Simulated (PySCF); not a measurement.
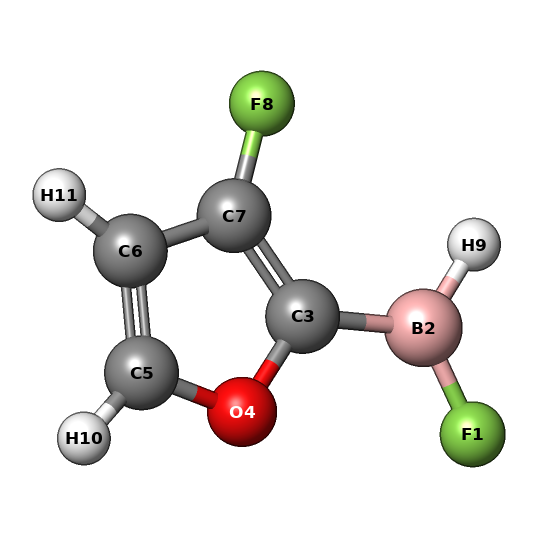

The computed structure is the end point of a GFN2-xTB optimisation. No frequency run is at hand to confirm it as a minimum. Properties computed with B3LYP/pcJ-1 indirect spin-spin coupling, non-relativistic, gas phase (PySCF 2.14.0). Isotopes: 11B, 13C, 19F, 1H, 17O.

Give the spin–spin coupling constants of these pairs, with the number of bonds between them: F1/B2, B2/O4, C6/F8, F1/O4, B2/F8.

```csv
pair,bonds apart,J (Hz)
"F1, B2",1,−151.7
"B2, O4",2,−6.7
"C6, F8",2,13.4
"F1, O4",3,0.5
"B2, F8",3,4.3
```

Density functionals are unreliable for couplings to fluorine, so those rows may be far off.

The geometry is semi-empirical. Around B such bond lengths and angles can be off by a tenth of an ångström or more and by several degrees, and values that hang on the shape move with them.

Cost: the B3LYP/pcJ-1 indirect spin-spin coupling run behind this (11 atoms in its input) took 57 s of wall time on one thread of Arm Neoverse V1, with a peak memory of 0.89 GiB. The host was shared, so the time is rough.
